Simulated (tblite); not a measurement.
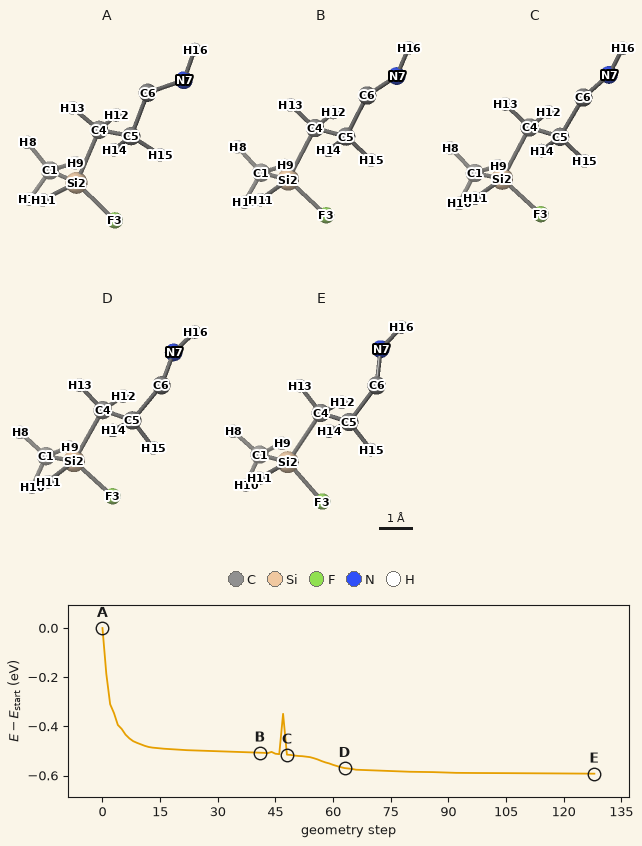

Frames of a relaxation of C$_{4}$H$_{9}$FNSi (multiplicity 2), marked on the history of the run. The picture is a ball-and-stick view, seen from a free direction.

The calculation used tblite, GFN2-xTB geometry optimisation, gas phase. 

### What happens along the run?

After 128 geometry steps the energy has fallen by 0.592 eV. The atom that moves furthest after the best rigid fit is N7 (0.69 Å). By element the largest moves are N 0.69 Å, C 0.55 Å, H 0.46 Å, F 0.21 Å, Si 0.14 Å. Near-neighbour distances that change, for instance: C6–N7 1.296 → 1.238 Å, Si2–F3 1.661 → 1.623 Å, C1–H10 1.121 → 1.086 Å, N7–H16 1.046 → 1.013 Å. Among the angles between lasting bonds that change: C5–C6–N7 116.7° → 129.8°, H14–C5–H15 114.8° → 106.9°, C1–Si2–C4 105.1° → 113.0°. Among other motions, groups turn about C5–C6 by about 90°. From step 0 to 41: H8 moves most (0.28 Å), energy −0.507 eV. From step 41 to 48: C6 moves most (0.10 Å), energy −0.008 eV. From step 48 to 63: N7 moves most (0.28 Å), energy −0.055 eV. From step 63 to 128: H16 moves most (0.28 Å), energy −0.023 eV.

Run time: the GFN2-xTB geometry optimisation behind this (16 atoms in its input) took 0.65 s of wall time on one thread of Arm Neoverse V2, with a peak memory of 0.18 GiB. The host was shared, so the time is rough.
